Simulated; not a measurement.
# Quasiparticle gap of WS2/WSe2 (heterobilayer), part 2 of 2

How far does one-shot GW move the PBE gap of WS2/WSe2 (heterobilayer)?

PBE, then G0W0 on it, plane waves, PAW. Known limits of the many-body steps: not at the basis limit; coarse mesh for a sheet; no spin-orbit coupling.

So far. Step 3 (Bands along the symmetry lines): The gap is indirect, with the least direct gap 0.017 eV higher.

### 4. The quasiparticle correction

G0W0 replaces the xc potential by the self-energy, built once from these orbitals. Only a window of levels is corrected, while the sums run over the empty bands that the input names.

This step: G0W0 on PBE, plane waves, PAW.

Contents of input.yaml:

```yaml
crystal:
  lattice:
    - [3.2190022178, 0.0, 0.0]
    - [-1.6095011089, 2.7877376955, 0.0]
    - [0.0, 0.0, 42.2]
  atoms:
    - { symbol: W, position: [0.3333333333, 0.6666666667, 0.4245745955] }
    - { symbol: S, position: [0.6666666667, 0.3333333333, 0.4613509029] }
    - { symbol: S, position: [0.6666666667, 0.3333333333, 0.3877223768] }
    - { symbol: W, position: [0.6666666667, 0.3333333333, 0.5717748791] }
    - { symbol: Se, position: [0.0, 0.0, 0.6122776232] }
    - { symbol: Se, position: [0.0, 0.0, 0.5313146296] }
  periodic: [true, true, false]
kpoints:
  mp_grid: { grid: [9, 9, 1] }
hamiltonian:
  xc: pbe
  pseudopotentials: { kind: paw, paw: { folder: "./paw" } }
scf:
  occupations: { method: fixed }
  convergence: { dr2_threshold: 1.0e-10 }
gw:
  n_empty_bands: 734
  ecut_chi: 90.0
  qp_bands: [v2, c2]
  qp_kpoints: band_edges
  screening: { model: contour_deformation }
```

Launch:

```console
$ dft run input.yaml --threads 3 --pin off --max-ram 92160MiB --backend cuda --events-out ev --progress --plain --runs-dir out --devices 1 --max-vram 13GiB
```

Numbers of over 12 decimals in the logs are rounded to 6 here.

What it wrote:

```text
GPUs: using 1 of 1 available (devices: 1).
[...]
GPU FFT provider: cuFFT
GPU libraries: cuBLAS 13.8.2, cuFFT 12.4.0, cuSOLVER 12.3.4
Crystal: 6 atoms, lattice volume = 378.692 Å³
Basis set: ecut = 420 eV, 7521 PW (Γ)
Bands: 44, of which v1, the nominal top of the filled ones, is band 36 counted from 1 (35 counted from 0)
Symmetry: 6 space group operations
[...]
k-points: 12 of 81 (time reversal used)
[...]
GPU buffer pool allocated for 165888 grid points (all kernels)
[...]
SCF iter   1: F=—  HF=-33518.855689 eV  |F-HF|=—  |Δ(HF+E_count)|=         —  Δρ=2.24e-2  dr2=2.64e0  ethr=3.10e-3  ⟨swp⟩=6.9  Hψ=2572  notcnv=0  defer=62
[...]
SCF iter  16: F=-33518.143309 eV  HF=-33518.143309 eV  |F-HF|=3.27e-10  |Δ(HF+E_count)|=  2.11e-10  Δρ=4.94e-8  dr2=4.17e-11  ethr=1.00e-12  ⟨swp⟩=19.1  Hψ=2846  notcnv=0
SCF 1 converged in 16 iterations: F = -33518.143309 eV  dr2 = 4.17e-11
[...]
the band table was solved once the SCF had ended and its energy, with any forces and stress, was formed, with the checks that follow a solve (3035 applications of the Hamiltonian). They found nothing against the state; the energy, forces and stress were not computed again (output.eigenvalues in the input reference)
[...]
G₀W₀ screening: q 1/12
[... further progress lines ...]
[...]
SCF converged after 16 iterations
Free energy (F): -33518.143309 eV
[...]
Internal energy: -33518.143309 eV  (E = F + TS)
E sigma→0 (E₀):  -33518.143309 eV
Fermi energy:    -5.061708 eV
[...]
--- Band table (eV; the first three rows and the last of 12) ---
  k-point 0: bands = [... 32 lower, -6.0508, -6.0508, -5.8560, -5.0617, -2.8991, -2.8991, -2.6978, -2.6978, ... 4 higher]
  k-point 1: bands = [... 32 lower, -6.3775, -6.1662, -5.8776, -5.3373, -3.0351, -2.9628, -2.8708, -2.5487, ... 4 higher]
  k-point 2: bands = [... 32 lower, -6.6624, -6.5377, -6.2764, -6.0081, -3.4464, -3.1570, -3.0294, -2.6450, ... 4 higher]
  k-point 11: bands = [... 32 lower, -7.8805, -7.6704, -5.6915, -5.0783, -4.0345, -3.1124, -2.5097, -2.3506, ... 4 higher]
--- G₀W₀: contour deformation, 7 samples at zero and on the imaginary axis and 2 off it, 81 q-points, 734 empty bands' worth ---
  eigenvalues of the whole cell's RPA ε∞ on this k-mesh (on a slab, of 1 + 4πα/V) = 1.2497, 5.0228, 5.0228; static W/v taken at q = 0 is 0.372200
  gw.qp_kpoints: band_edges: 9 of 12 stored k-points solved, in 1 pass; an edge of the gap read off the rows below is read off those points alone
    valence top: of the k-points left out ik 7 came nearest to being solved in a further pass, in band 36 (counted from 1, as in the quasiparticle table): it holds the edge there only if its correction is more favourable than any solved in that band by at least 0.641 eV; those differ by 0.212 eV
    conduction bottom: of the k-points left out ik 2 came nearest to being solved in a further pass, in band 37 (counted from 1, as in the quasiparticle table): it holds the edge there only if its correction is more favourable than any solved in that band by at least 0.505 eV; those differ by 0.170 eV
    ik  band        ε_KS         Σx   Σc(E_QP)       V_xc       Z   E_QP_lin       E_QP  E_QP is
     0    35     -5.8560   -18.1617     0.9545   -16.9309  0.7379    -6.1338    -6.1322  root
     0    36     -5.0617   -19.0907     0.5846   -18.3103  0.7450    -5.2581    -5.2575  root
     0    37     -2.8991   -13.6353    -4.0560   -18.2244  0.7417    -2.3589    -2.3660  root
     0    38     -2.8991   -13.6353    -4.0560   -18.2244  0.7417    -2.3589    -2.3660  root
     1    35     -5.8776   -18.4353     0.9837   -17.1838  0.7379    -6.1470    -6.1454  root
     1    36     -5.3373   -19.1130     0.7508   -18.1535  0.7440    -5.5467    -5.5460  root
     1    37     -3.0351   -13.3529    -3.9112   -17.7352  0.7378    -2.5584    -2.5639  root
     1    38     -2.9628   -13.7761    -4.0308   -18.3001  0.7423    -2.4638    -2.4696  root
     3    35     -6.4372   -18.4497     1.3635   -16.8030  0.7309    -6.7224    -6.7203  root
     3    36     -6.0307   -18.9956     1.5835   -17.0463  0.7470    -6.3995    -6.3965  root
     3    37     -3.2143   -15.2842    -4.1297   -19.9120  0.7310    -2.7098    -2.7162  root
     3    38     -3.2094   -13.7981    -3.9554   -18.1521  0.7404    -2.8070    -2.8107  root
     4    35     -6.2398   -17.9024     1.4204   -16.1149  0.7432    -6.6108    -6.6069  root
     4    36     -5.7895   -18.4045     1.5728   -16.4241  0.7537    -6.2007    -6.1972  root
     4    37     -3.0337   -16.3327    -4.4537   -21.3163  0.7246    -2.4956    -2.5038  root
     4    38     -2.6571   -15.1213    -4.5037   -20.0852  0.7199    -2.1892    -2.1970  root
     6    35     -6.5255   -18.9582     1.5112   -17.1214  0.7370    -6.8534    -6.8510  root
     6    36     -5.8877   -19.3261     1.2093   -17.8580  0.7388    -6.1479    -6.1464  root
     6    37     -3.6458   -13.3959    -3.5916   -17.3568  0.7489    -3.2738    -3.2765  root
     6    38     -3.3391   -13.9202    -3.8137   -18.1523  0.7430    -2.9169    -2.9208  root
     8    35     -6.2648   -18.5566     1.1270   -17.1504  0.7408    -6.5458    -6.5440  root
     8    36     -5.5462   -18.0717     1.0759   -16.6690  0.7489    -5.8751    -5.8730  root
     8    37     -3.1022   -16.3036    -4.2605   -21.0642  0.7251    -2.5950    -2.6022  root
     8    38     -2.5140   -15.7033    -4.4132   -20.5681  0.7220    -2.0563    -2.0625  root
     9    35     -6.4434   -19.2684     1.1555   -17.8829  0.7329    -6.6744    -6.6734  root
     9    36     -5.6986   -18.8353     1.0057   -17.5805  0.7396    -5.9489    -5.9477  root
     9    37     -3.5481   -13.6472    -3.6088   -17.6186  0.7482    -3.1829    -3.1855  root
     9    38     -3.0322   -13.8071    -3.7763   -17.9713  0.7418    -2.6408    -2.6443  root
    10    35     -6.0699   -18.8240     0.7403   -17.8751  0.7392    -6.2792    -6.2785  root
    10    36     -5.3999   -18.3055     0.7236   -17.3358  0.7440    -5.6471    -5.6460  root
    10    37     -3.4896   -15.8552    -3.8061   -20.1175  0.7341    -3.0285    -3.0334  root
    10    38     -2.8584   -15.1398    -3.9082   -19.4483  0.7381    -2.4539    -2.4581  root
    11    35     -5.6915   -18.8504     0.3884   -18.2847  0.7427    -5.8692    -5.8687  root
    11    36     -5.0783   -18.3621     0.4629   -17.6792  0.7454    -5.2990    -5.2983  root
    11    37     -4.0345   -15.7691    -3.4763   -19.6910  0.7422    -3.5852    -3.5889  root
    11    38     -3.1124   -15.7440    -3.7927   -19.9567  0.7396    -2.6888    -2.6924  root
```

The job ended after 3.1 min (1 × NVIDIA H100 80GB HBM3 (shared by 6 runs) with 3 threads of AMD EPYC 7R13 (Zen 3), shared host; peak memory 3.7 GiB).

Numbers from this step:

| Property | Result |
| --- | --- |
| bands summed | 770 |
| plane waves in the screening matrix | 791 |
| q-points in the mesh | 81 |
| G0W0 gap on the mesh | 1.669 eV |
| k of the valence top | 0, 0, 0 |
| k of the conduction bottom | 0.3333, 0.3333, 0 |
| starting gap on the mesh | 1.027 eV |
| Z at the valence top | 0.7450 |
| Z at the conduction bottom | 0.7422 |
| least direct G0W0 gap on the computed points | 1.709 eV |

The gap on the mesh goes from 1.03 eV to 1.67 eV, a correction of +0.64 eV. Between the two edge states, bare exchange in place of the xc potential would open the gap by 4.70 eV, and correlation takes back 4.06 eV.

Limits: finite bands, cutoff and mesh; coarse mesh for a sheet; no spin-orbit coupling. v1 is the top filled band, c1 the lowest empty one. The levels before and after the correction (eV, zero at the valence-band top of each column):

```csv
,conduction bottom,valence top
Kohn-Sham,1.03,0.00
G0W0,1.67,0.00
```

```csv
,level,occupation,energy (eV)
Kohn-Sham,Γ v2,2,-0.794
Kohn-Sham,Γ v1,2,0.000
Kohn-Sham,Γ c1-c2,0,2.163
Kohn-Sham,(0.333 0.333 0) v2,2,-0.630
Kohn-Sham,(0.333 0.333 0) v1,2,-0.017
Kohn-Sham,(0.333 0.333 0) c1,0,1.027
Kohn-Sham,(0.333 0.333 0) c2,0,1.949
G0W0,Γ v2,2,-0.875
G0W0,Γ v1,2,0.000
G0W0,Γ c1-c2,0,2.891
G0W0,(0.333 0.333 0) v2,2,-0.611
G0W0,(0.333 0.333 0) v1,2,-0.041
G0W0,(0.333 0.333 0) c1,0,1.669
G0W0,(0.333 0.333 0) c2,0,2.565
```

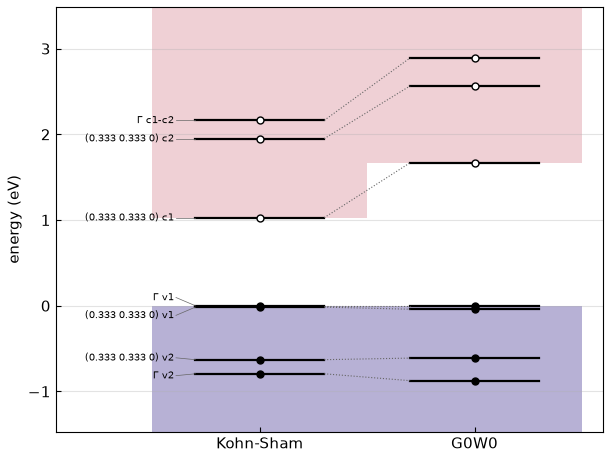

Levels before and after the correction. Shaded: valence and conduction bands. Filled marks are occupied levels, open marks empty ones.

How the two edges are built up, in eV (the quasiparticle level is the starting level plus Σx plus Σc less Vxc):

```csv
run,edge,start,Σx,Σc,Vxc,Z,QP
G0W0,valence top,-5.06,-19.09,0.58,-18.31,0.74,-5.26
G0W0,conduction bottom,-4.03,-15.77,-3.48,-19.69,0.74,-3.59
```

### 5. Spin-orbit coupling

The many-body steps leave out spin-orbit coupling, so its effect is taken from a two-component run, with twice the bands.

This step: DFT, PBE with spin-orbit coupling, plane waves, PAW.

input.yaml, as its differences from that of step 4:

```diff
@@ -15,13 +15,17 @@
   mp_grid: { grid: [9, 9, 1] }
+  band_path:
+    path: [[0.0, 0.0, 0.0], [0.5, 0.0, 0.0], [0.3333333333, 0.3333333333, 0.0]]
+    npoints: 1
 hamiltonian:
   xc: pbe
-  pseudopotentials: { kind: paw, paw: { folder: "./paw" } }
+  pseudopotentials: { kind: paw_fr, paw: { folder: "./paw" } }
 scf:
-  occupations: { method: fixed }
-  convergence: { dr2_threshold: 1.0e-10 }
-gw:
-  n_empty_bands: 734
-  ecut_chi: 90.0
-  qp_bands: [v2, c2]
-  qp_kpoints: band_edges
-  screening: { model: contour_deformation }
+  occupations: { method: fermi_dirac, width: 0.02 }
+  n_extra_bands: 12
+magnetization:
+  noncollinear: true
+  spin_orbit: true
+output:
+  eigenvalues: true
+  forces: true
+  stress: true
```

What it wrote:

```text
[...]
GPUs: using 1 of 1 available (devices: 1).
[...]
non-collinear run that drives no moment, with spin-orbit: no starting moment large enough to seed its density (crystal.atoms[].spin), no starting occupations that ask for one, no magnetisation constraint and no magnetic field, so the semilocal B_xc is pinned to zero
[...]
GPU FFT provider: cuFFT
GPU libraries: cuBLAS 13.8.2, cuFFT 12.4.0, cuSOLVER 12.3.4
Crystal: 6 atoms, lattice volume = 378.692 Å³
Basis set: ecut = 420 eV, 7521 PW (Γ), exchange–correlation on 48×48×576 points (8 copies of the dense FFT grid, shifted against one another)
Bands: 84, of which v1, the nominal top of the filled ones, is band 72 counted from 1 (71 counted from 0)
Symmetry: 6 space group operations + 6 with time reversal
[...]
k-points: 12 of 81 (time reversal used)
Projection manifold: j_resolved (fully-relativistic pseudo-atomic orbitals)
[...]
GPU buffer pool allocated for 165888 grid points (all kernels)
[...]
SCF iter   1: F=—  HF=-33568.476580 eV  |F-HF|=—  |Δ(HF+E_count)|=         —  Δρ=2.30e-2  dr2=2.74e0  dr2_m=0.00e0 (ungated)  ethr=3.10e-3  |M|=0.00e0 ∫|m|=0.00e0 μB  |m|>n=0.0e0 m-floor=0.0e0 τ_xc=0.0e0  β_m=0.30  ⟨swp⟩=12.0  Hψ=6569  notcnv=0
[...]
spin=Noncollinear: Resta preconditioning applied to the charge; magnetization (m_x, m_y, m_z) channels mix plain (no charge-response kernel on spin).
[...]
Absolute magnetization: 0.0000 μB (∫|m|)
  site 0: m = (+0.0000, +0.0000, +0.0000) μB, |m| = 0.0000 μB  (R = 1.00 Å)
  site 1: m = (+0.0000, +0.0000, +0.0000) μB, |m| = 0.0000 μB  (R = 1.00 Å)
  site 2: m = (+0.0000, +0.0000, +0.0000) μB, |m| = 0.0000 μB  (R = 1.00 Å)
  site 3: m = (+0.0000, +0.0000, +0.0000) μB, |m| = 0.0000 μB  (R = 1.04 Å)
  site 4: m = (+0.0000, +0.0000, +0.0000) μB, |m| = 0.0000 μB  (R = 1.04 Å)
  site 5: m = (+0.0000, +0.0000, +0.0000) μB, |m| = 0.0000 μB  (R = 1.04 Å)
Free energy (F): -33567.716688 eV
[...]
Internal energy: -33567.716688 eV  (E = F + TS)
E sigma→0 (E₀):  -33567.716688 eV
Fermi energy:    -4.459608 eV
[...]
--- Forces (eV/Å), atoms counted from 1 ---
  atom   1  W     -0.00000000    -0.00000000    -0.08956224
  atom   2  S     -0.00000000     0.00000000    -0.02253263
  atom   3  S      0.00000000     0.00000000    -0.11366453
  atom   4  W     -0.00000000    -0.00000000     0.07921618
  atom   5  Se     0.00000000     0.00000000     0.14392569
  atom   6  Se     0.00000000     0.00000000     0.00260157
  max |Σ_I F_I| component: 1.60e-5 eV/Å
--- 2D stress c σ (N/m, compression-positive) ---
        4.280031       0.000000       0.000000
        0.000000       4.280031       0.000000
        0.000000       0.000000       0.000000
  P = ½ c Tr σ = 4.2800 N/m
--- Band table (eV; the first three rows and the last of 12) ---
  k-point 0: bands = [... 68 lower, -5.7473, -5.7473, -5.0191, -5.0191, -2.9682, -2.9682, -2.9184, -2.9184, ... 8 higher]
  k-point 1: bands = [... 68 lower, -5.8312, -5.7880, -5.3228, -5.2766, -3.1682, -3.1177, -2.9324, -2.8916, ... 8 higher]
  k-point 2: bands = [... 68 lower, -6.2507, -6.2503, -5.9532, -5.9443, -3.4855, -3.4849, -3.1909, -3.1604, ... 8 higher]
  k-point 11: bands = [... 68 lower, -5.8976, -5.4614, -5.2789, -4.8562, -4.0573, -4.0351, -3.2117, -3.1221, ... 8 higher]
[key lines of the parts left out:]
SCF converged after 12 iterations
Magnetization: |M| = 0.0000 μB,  M = (+0.0000, +0.0000, +0.0000) μB
```

Elapsed: 24 s, on 1 × NVIDIA H100 80GB HBM3 (shared by 6 runs) with 3 threads; peak memory 1.2 GiB; 12 s of CPU time.

This step gave:

| Quantity | Value |
| --- | --- |
| gap | 0.7989 eV |
| valence top at | K |
| conduction bottom at | K |
| least direct gap | 0.7989 eV |
| cell height | 42.2 Å |
| thickness between outer atoms | 9.476 Å |
| ionisation potential (top face) | 4.765 eV |
| electron affinity (top face) | 3.966 eV |

The gap stands −0.23 eV against PBE, and the valence top moves to (0.333, 0.333, 0.000).

With spin-orbit coupling the PBE gap goes from 1.027 eV to 0.799 eV, a change of −0.228 eV, read at the same corners and edge points and on the mesh. Added to the G0W0 gap, 1.669 eV, it gives 1.440 eV.

### 6. Results

| Property | Result |
| --- | --- |
| PBE gap | 1.03 eV, indirect (only 17 meV under the direct gap) |
| G0W0 gap on the mesh | 1.67 eV, from k = Γ to k = (0.333, 0.333, 0.000) |
| with the spin-orbit change | 1.44 eV |
| GW settings | 9×9×1 mesh, 734 empty bands, screening to 90 eV |
| known limits | not at the basis limit; coarse mesh for a sheet |

G0W0 changes the gap by +0.64 eV, from 1.03 eV to 1.67 eV on the mesh: the valence edge shifts by −0.20 eV and the conduction edge by +0.45 eV on the run's own scale; in a sheet such absolute shifts are far from their band limit. Z is 0.74 and 0.74 at the edges, as usual for well-defined quasiparticles. The GW step took 3.1 min, about 9.0 times the 21 s of the PBE step. The run is at finite bands, cutoff and mesh; with a second rung (340 bands and 50 eV gave 1.65 eV, 770 bands and 90 eV 1.67 eV), a line in one over the bands estimates the limit at 1.68 eV on this mesh. The coupling also moves a band edge to another k point, so its change of the gap does not carry over to G0W0 exactly. The mesh in the plane is coarse for a sheet; gap and any exciton binding can still move on denser ones.

[Paths, hosts, dates, memory and timing lines, banners, echoed tables and standing remarks are left out of the program output.]

[Logs are printed without paths, hosts, clocks, repeated set-up lines and the standing remarks that a program may print on its own settings, such as how far it seeks lower states.]

[Runs of the session that timed out or met a known fault of the program may be left out.]

[Cells called generated may have been cut or substituted from an entry of the Crystallography Open Database or the Materials Project.]

[Hosts, paths, dates, database ids (printed as entryN), source tags and the programs' standing remarks are cut or masked in the printed files.]
